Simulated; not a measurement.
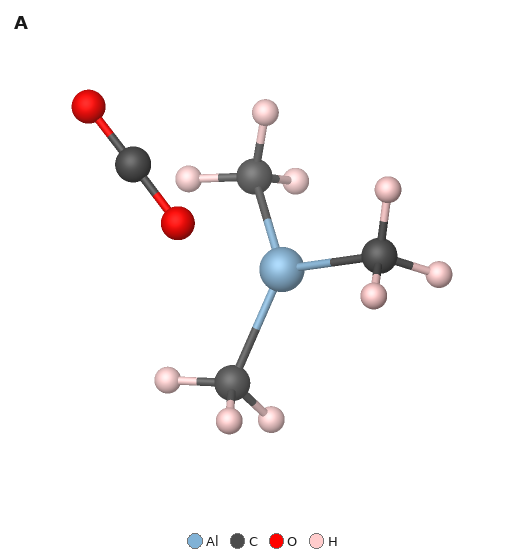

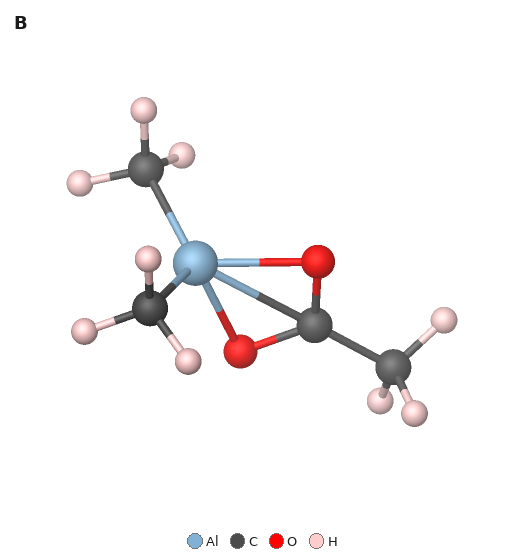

2 stationary structures of one formula. Geometries: PBE0-D4/def2-TZVP. Electronic energies: CCSD(T)/CBS (MP2 limit from def2-TZVPP and def2-QZVPP plus CCSD(T) − MP2), without zero-point energy. Each is one conformer, not always the lowest.

> Rank them by energy, lowest first.

B is lowest (a minimum); A lies 42.5 kcal/mol above it (a minimum).
